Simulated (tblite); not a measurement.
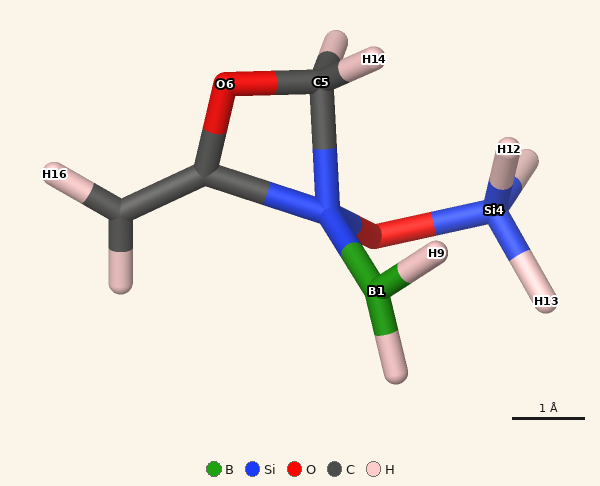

Figure 1. The input geometry (stick view, seen at a tilt; atoms are numbered from 1 in the order of the input).

**Geometry relaxation of C3H9BO2Si2**

C3H9BO2Si2, computed with GFN2-xTB geometry optimisation, gas phase (tblite 0.8.0).

It belongs to a series of runs on one base structure; here: H on Si replaced by OSiH3.

What the program printed
```
step      E/eV     max force
  0    -647.56756    2.891
  1    -647.89131    1.955
  2    -648.06334    1.254
  3    -648.21524    1.149
  4    -648.36420    0.644
  5    -648.40718    0.537
  6    -648.46750    0.534
  7    -648.50725    0.510
  8    -648.54166    0.496
  9    -648.57000    0.490
 10    -648.60334    0.576
 11    -648.64505    0.654
 12    -648.69417    0.550
 13    -648.73232    0.400
 14    -648.75774    0.415
 15    -648.78535    0.509
 16    -648.81233    0.401
 17    -648.82943    0.279
 18    -648.84382    0.244
 19    -648.85680    0.340
 20    -648.86771    0.308
 21    -648.87708    0.207
 22    -648.88483    0.208
 23    -648.89206    0.275
 24    -648.89975    0.304
 25    -648.90656    0.210
 26    -648.91211    0.188
 27    -648.91702    0.170
 28    -648.92227    0.221
 29    -648.92887    0.215
 30    -648.93624    0.193
 31    -648.94277    0.222
 32    -648.94875    0.239
 33    -648.95607    0.253
 34    -648.96478    0.255
 35    -648.97285    0.316
 36    -648.98068    0.232
 37    -648.98760    0.151
 38    -648.99261    0.160
 39    -648.99666    0.179
 40    -649.00402    0.220
 41    -649.01077    0.274
 42    -649.01670    0.212
 43    -649.02160    0.215
 44    -649.02558    0.188
 45    -649.02855    0.151
 46    -649.03080    0.095
 47    -649.03270    0.120
 48    -649.03503    0.133
 49    -649.03653    0.116
 50    -649.03759    0.072
 51    -649.03845    0.072
 52    -649.03955    0.111
 53    -649.04093    0.117
 54    -649.04258    0.110
 55    -649.04444    0.107
 56    -649.04656    0.098
 57    -649.04890    0.127
 58    -649.05123    0.147
 59    -649.05342    0.133
 60    -649.05520    0.147
 61    -649.05724    0.113
 62    -649.05984    0.112
 63    -649.06340    0.147
 64    -649.06715    0.157
 65    -649.07024    0.126
 66    -649.07204    0.116
 67    -649.07308    0.165
 68    -649.07431    0.096
 69    -649.07621    0.096
 70    -649.07771    0.108
 71    -649.07972    0.116
 72    -649.08163    0.098
 73    -649.08361    0.076
 74    -649.08521    0.060
 75    -649.08616    0.076
 76    -649.08665    0.056
 77    -649.08723    0.067
 78    -649.08808    0.074
 79    -649.08908    0.077
 80    -649.08979    0.055
 81    -649.09038    0.061
 82    -649.09086    0.058
 83    -649.09145    0.079
 84    -649.09209    0.074
 85    -649.09262    0.048
 86    -649.09296    0.048
 87    -649.09325    0.045
 88    -649.09359    0.042
 89    -649.09398    0.046
 90    -649.09438    0.045
 91    -649.09483    0.043
 92    -649.09541    0.057
 93    -649.09629    0.074
 94    -649.09755    0.081
 95    -649.09775    0.174
 96    -649.09973    0.083
 97    -649.10061    0.095
 98    -649.10265    0.165
 99    -649.10390    0.107
100    -649.10504    0.063
101    -649.10649    0.078
102    -649.10729    0.082
103    -649.10868    0.063
104    -649.10938    0.063
105    -649.10985    0.068
106    -649.11018    0.104
107    -649.11076    0.066
108    -649.11110    0.036
109    -649.11135    0.043
110    -649.11145    0.032
111    -649.11164    0.031
112    -649.11183    0.032
113    -649.11201    0.038
114    -649.11227    0.042
115    -649.11257    0.042
116    -649.11287    0.035
117    -649.11310    0.040
118    -649.11327    0.031
119    -649.11339    0.022
120    -649.11350    0.021
121    -649.11358    0.026
122    -649.11367    0.029
123    -649.11374    0.021
124    -649.11384    0.016
125    -649.11389    0.017
126    -649.11403    0.024
127    -649.11415    0.026
128    -649.11427    0.021
129    -649.11434    0.021
130    -649.11438    0.018
131    -649.11442    0.014
132    -649.11445    0.012
133    -649.11448    0.012
134    -649.11451    0.011
135    -649.11453    0.011
136    -649.11455    0.010
137    -649.11457    0.011
138    -649.11460    0.012
139    -649.11463    0.013
140    -649.11468    0.017
141    -649.11476    0.022
142    -649.11486    0.024
143    -649.11499    0.032
144    -649.11513    0.035
145    -649.11526    0.035
146    -649.11538    0.040
147    -649.11548    0.033
148    -649.11556    0.018
149    -649.11560    0.014
150    -649.11563    0.017
151    -649.11565    0.019
152    -649.11569    0.021
153    -649.11574    0.022
154    -649.11583    0.026
155    -649.11595    0.022
156    -649.11605    0.022
157    -649.11612    0.021
158    -649.11617    0.020
159    -649.11622    0.018
160    -649.11629    0.020
161    -649.11634    0.017
162    -649.11638    0.016
163    -649.11645    0.016
164    -649.11656    0.019
165    -649.11669    0.022
166    -649.11679    0.023
167    -649.11685    0.015
168    -649.11689    0.017
169    -649.11693    0.011
170    -649.11697    0.013
171    -649.11700    0.016
172    -649.11703    0.019
173    -649.11705    0.014
174    -649.11707    0.015
175    -649.11710    0.013
176    -649.11713    0.014
177    -649.11718    0.022
178    -649.11724    0.030
179    -649.11732    0.031
180    -649.11742    0.022
181    -649.11751    0.028
182    -649.11763    0.032
183    -649.11787    0.050
184    -649.11823    0.040
185    -649.11766    0.153
186    -649.11869    0.029
187    -649.11888    0.035
188    -649.11903    0.085
189    -649.11929    0.031
190    -649.11944    0.018
191    -649.11961    0.049
192    -649.11966    0.018
193    -649.11969    0.012
194    -649.11973    0.016
195    -649.11975    0.011
196    -649.11976    0.006
```

Trajectory as extended XYZ (Å, eV, eV/Å), 6 of the 197 frames kept, from step=0 to step=196
```
17
Properties=species:S:1:pos:R:3:forces:R:3 step=0 energy=-647.56756
B    -0.5470   -0.4615   -2.0085    1.9490  -0.2420  -0.8210
Si   -0.1989    0.1398   -0.2173    1.4780   1.7800  -1.3200
O     1.1674    1.1369   -0.0043    0.5230  -2.0740  -0.7880
Si    2.5444    0.1938   -0.4058   -0.3130   0.7890   0.3620
C    -0.2869   -1.1268    1.1386    2.0440  -2.0380   0.1630
O    -1.6233   -0.8517    1.4402   -0.1470   0.9090   0.2120
C    -1.6372    0.4078    0.8479   -2.0220   1.1040   0.9210
C    -2.4528    1.4375    1.0352   -0.3930  -0.8510   0.6060
H    -0.2126   -1.5919   -2.2353   -0.7990   0.4560  -0.1050
H    -0.2536    0.3095   -2.8702   -0.6540  -0.3530   0.1510
H     3.6649    0.4387    0.5317   -0.5600   0.0700  -0.1490
H     2.1033   -1.2206   -0.3677    0.3870   0.2330  -0.0030
H     2.9241    0.5415   -1.7746   -0.1300   0.0470   0.0860
H    -0.1048   -2.1520    0.7365   -0.3680   0.2230   0.9460
H     0.4678   -0.8847    1.9365   -0.9380  -0.5260  -0.1410
H    -3.2705    1.3710    1.7399    0.0090   0.2470  -0.1200
H    -2.2915    2.3246    0.4672   -0.0650   0.2250  -0.0010
17
Properties=species:S:1:pos:R:3:forces:R:3 step=39 energy=-648.99666
B    -0.5292   -0.4918   -2.1709   -0.0440  -0.0610   0.0200
Si   -0.2470   -0.1689   -0.2726    0.1220   0.0370   0.1250
O     1.2772    0.4472   -0.1993    0.0710   0.0030   0.0440
Si    2.8825    0.3163   -0.4370   -0.0460   0.0080   0.0590
C    -0.4997   -1.3609    1.2500    0.0190  -0.0630  -0.0780
O    -1.5297   -0.5359    1.8175    0.0900  -0.0400  -0.0640
C    -1.5729    0.5184    0.9384   -0.0530   0.0480   0.0110
C    -2.4316    1.5253    1.0261   -0.0160   0.0720  -0.0610
H    -0.6279   -1.5656   -2.6099   -0.0330  -0.0810  -0.0490
H    -0.5242    0.3925   -2.9319   -0.0120   0.0340   0.0300
H     3.5362    1.0630    0.6308   -0.0830   0.0390   0.0430
H     3.2436   -1.1002   -0.4004   -0.0110  -0.0410   0.0070
H     3.1779    0.8698   -1.7556   -0.0580   0.0460  -0.0610
H    -0.9006   -2.3554    1.0396   -0.0350  -0.0180   0.0870
H     0.3205   -1.4623    1.9675   -0.0200   0.0040  -0.0840
H    -3.1425    1.6366    1.8283    0.0550  -0.1190   0.0240
H    -2.4394    2.2838    0.2693    0.0550   0.1340  -0.0540
17
Properties=species:S:1:pos:R:3:forces:R:3 step=78 energy=-649.08808
B    -0.7655   -0.7431   -2.1614    0.0260   0.0040  -0.0120
Si   -0.1647   -0.4328   -0.3402   -0.0280  -0.0240   0.0120
O     1.3896    0.0159   -0.1500   -0.0230   0.0030  -0.0530
Si    2.8938    0.6058   -0.2997    0.0650  -0.0100  -0.0350
C    -0.6862   -1.5791    1.1378   -0.0140   0.0030   0.0030
O    -1.6484   -0.6236    1.6171    0.0020  -0.0080   0.0190
C    -1.4069    0.4665    0.8160    0.0410  -0.0110   0.0020
C    -1.9747    1.6549    0.9666    0.0010   0.0140   0.0360
H    -1.2575   -1.7487   -2.4941   -0.0180   0.0040   0.0110
H    -0.7197    0.1106   -2.9575    0.0300   0.0010   0.0000
H     3.1005    1.5266    0.8122   -0.0130   0.0070   0.0110
H     3.7799   -0.5574   -0.2544   -0.0200   0.0060   0.0180
H     2.9783    1.2734   -1.6000   -0.0210   0.0130   0.0120
H    -1.1921   -2.5230    0.9222    0.0070   0.0210   0.0100
H     0.0651   -1.7563    1.9115   -0.0210  -0.0180  -0.0010
H    -2.6653    1.8639    1.7671    0.0020  -0.0190  -0.0080
H    -1.7332    2.4584    0.2969   -0.0140   0.0120  -0.0270
17
Properties=species:S:1:pos:R:3:forces:R:3 step=118 energy=-649.11327
B    -0.8140   -0.8445   -2.2189    0.0050   0.0090  -0.0110
Si   -0.1950   -0.5338   -0.4085   -0.0010  -0.0070  -0.0030
O     1.3934   -0.1751   -0.3197   -0.0190   0.0040   0.0100
Si    2.7549    0.7097   -0.2392   -0.0060  -0.0050  -0.0300
C    -0.6987   -1.6277    1.1172    0.0080  -0.0020  -0.0010
O    -1.5025   -0.5826    1.6881    0.0040  -0.0090   0.0000
C    -1.2813    0.4624    0.8237    0.0060  -0.0110   0.0020
C    -1.7706    1.6843    0.9816   -0.0170  -0.0100  -0.0130
H    -1.7262   -1.5344   -2.4520   -0.0080  -0.0010  -0.0010
H    -0.3047   -0.3042   -3.1206   -0.0020  -0.0060   0.0110
H     2.6689    1.5951    0.9174    0.0040   0.0050   0.0140
H     3.8163   -0.2871   -0.1260    0.0020  -0.0030   0.0060
H     2.8259    1.4621   -1.4924    0.0190   0.0130   0.0040
H    -1.3236   -2.5048    0.9361    0.0020   0.0060   0.0030
H     0.0937   -1.9057    1.8159   -0.0140   0.0130   0.0050
H    -2.3833    1.9474    1.8281    0.0230   0.0020   0.0020
H    -1.5602    2.4510    0.2591   -0.0050   0.0040   0.0020
17
Properties=species:S:1:pos:R:3:forces:R:3 step=157 energy=-649.11612
B    -0.8478   -0.8622   -2.2384   -0.0050   0.0080  -0.0070
Si   -0.2252   -0.4859   -0.4427    0.0080  -0.0050  -0.0060
O     1.3419   -0.0398   -0.3983    0.0140  -0.0020  -0.0020
Si    2.7826    0.6907   -0.2162   -0.0190   0.0030   0.0080
C    -0.6411   -1.5916    1.1024   -0.0010   0.0000   0.0050
O    -1.4572   -0.5721    1.6999    0.0040  -0.0040  -0.0040
C    -1.3106    0.4724    0.8187    0.0040   0.0050   0.0050
C    -1.8440    1.6742    0.9871   -0.0050   0.0010  -0.0020
H    -1.8272   -1.4647   -2.4420    0.0100   0.0040   0.0030
H    -0.2624   -0.4522   -3.1615   -0.0100  -0.0050  -0.0070
H     2.7363    1.5190    0.9858   -0.0020  -0.0020  -0.0080
H     3.7506   -0.3989   -0.1086   -0.0060  -0.0100   0.0000
H     2.9772    1.4868   -1.4279    0.0030   0.0090   0.0040
H    -1.2418   -2.4903    0.9485    0.0030   0.0000   0.0020
H     0.1867   -1.8372    1.7711   -0.0020   0.0010   0.0110
H    -2.4293    1.9186    1.8580    0.0010  -0.0020   0.0030
H    -1.6958    2.4452    0.2542    0.0040  -0.0030  -0.0050
17
Properties=species:S:1:pos:R:3:forces:R:3 step=196 energy=-649.11976
B    -0.9504   -0.8842   -2.2579   -0.0020  -0.0040  -0.0030
Si   -0.2235   -0.4862   -0.5077    0.0000   0.0010   0.0000
O     1.3321   -0.0006   -0.5677    0.0000   0.0020  -0.0010
Si    2.7548    0.6592   -0.1326    0.0030  -0.0040   0.0000
C    -0.5365   -1.5501    1.0915    0.0000   0.0000  -0.0030
O    -1.3479   -0.5307    1.6964    0.0010   0.0020   0.0040
C    -1.2722    0.4861    0.7751   -0.0020  -0.0010   0.0020
C    -1.8340    1.6773    0.9243    0.0010   0.0010  -0.0010
H    -1.9164   -1.5270   -2.3874    0.0060  -0.0020  -0.0010
H    -0.4653   -0.4371   -3.2206   -0.0010  -0.0020  -0.0010
H     2.6051    1.3341    1.1534    0.0000   0.0020   0.0040
H     3.6909   -0.4621   -0.0601   -0.0050   0.0020  -0.0020
H     3.0731    1.5913   -1.2123    0.0000   0.0020   0.0000
H    -1.1201   -2.4684    1.0010   -0.0020  -0.0010   0.0000
H     0.3300   -1.7509    1.7262   -0.0030  -0.0010  -0.0010
H    -2.3861    1.9389    1.8118    0.0030   0.0000   0.0020
H    -1.7406    2.4226    0.1565    0.0000   0.0030   0.0010
```

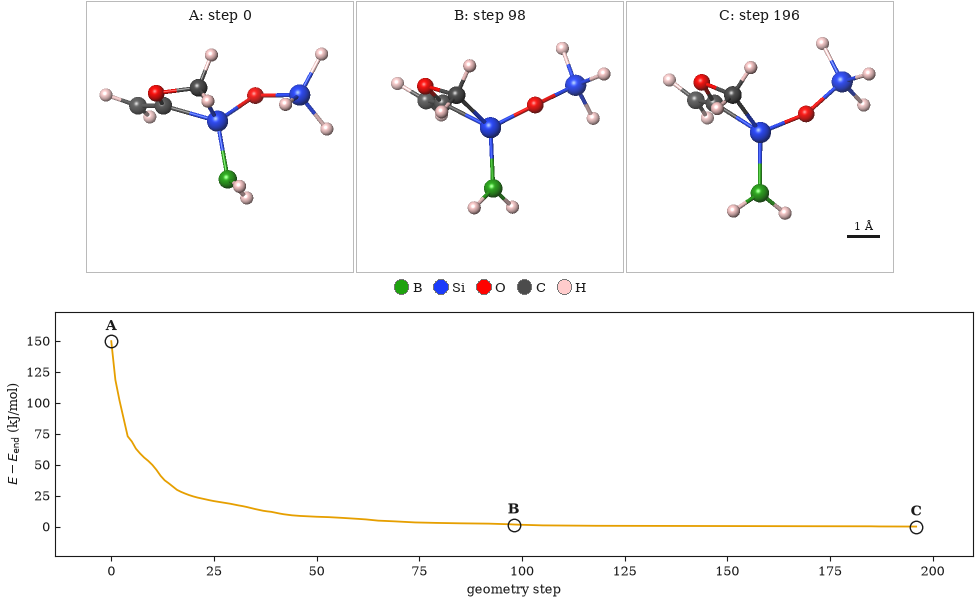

Figure 2. Frames of the relaxation (ball-and-stick view, seen at a tilt) above the curves, on which the letters mark them (steps are counted from 0).

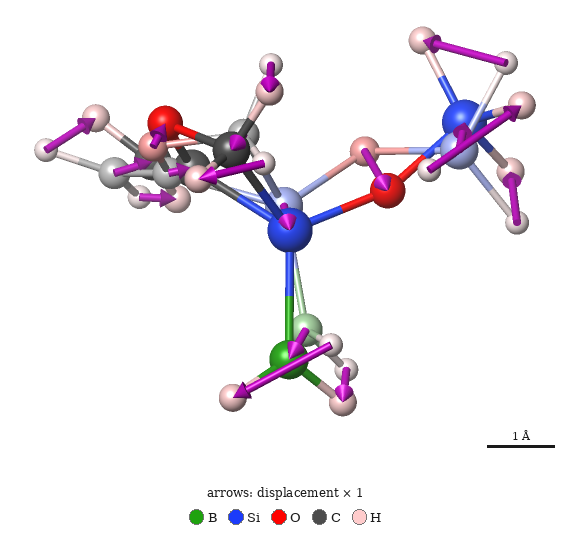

Figure 3. Start (faint) and end (solid) with the displacements as pink arrows, at true length (ball-and-stick view, seen at a tilt). The two geometries are laid on each other by the best rigid fit. Over 196 geometry steps the energy falls by 149.8 kJ/mol. The largest force component goes from 2.1 to 0.006 eV/Å. The atom that moves furthest after the best rigid fit is H12 (1.83 Å). By element the largest moves are H 1.83 Å, O 1.24 Å, Si 0.69 Å, C 0.61 Å, B 0.60 Å. Distances before and after: Si2–C7 1.810 → 1.921 Å, O3–Si4 1.717 → 1.627 Å, Si2–C5 1.858 → 1.946 Å, Si2–O3 1.705 → 1.631 Å. Among the angles that change: Si2–O3–Si4 107.0° → 160.9°, Si2–C5–H14 110.8° → 118.5°, B1–Si2–C5 117.3° → 124.7°. (Atoms are counted from 1 in the order of the input.)

This output came from the following input.

The input
```
{"job": {"kind": "relax", "xc": "GFN2-xTB", "basis": "xTB"}, "charge": 0, "multiplicity": 1}
B     -0.547000    -0.461500    -2.008500
Si    -0.198900     0.139800    -0.217300
O      1.167400     1.136900    -0.004300
Si     2.544400     0.193800    -0.405800
C     -0.286900    -1.126800     1.138600
O     -1.623300    -0.851700     1.440200
C     -1.637200     0.407800     0.847900
C     -2.452800     1.437500     1.035200
H     -0.212600    -1.591900    -2.235300
H     -0.253600     0.309500    -2.870200
H      3.664900     0.438700     0.531700
H      2.103300    -1.220600    -0.367700
H      2.924100     0.541500    -1.774600
H     -0.104800    -2.152000     0.736500
H      0.467800    -0.884700     1.936500
H     -3.270500     1.371000     1.739900
H     -2.291500     2.324600     0.467200
```

The first line tells a small driver script what to run in tblite; the rest is the geometry in Å.

Launch command:
```bash
OMP_NUM_THREADS=1 python <driver script> task.json out
```

Results in brief

| quantity | value |
| --- | --- |
| outcome | converged |
| total energy | −649.1198 eV |
| hardware | 1 CPU thread, shared host |
| wall time | 9.1 s (CPU time 5.1 s; the host was busy) |
| peak memory | 0.18 GiB |

Hardware: one thread of Intel Xeon at 2.5 GHz. The machine was shared with other jobs.
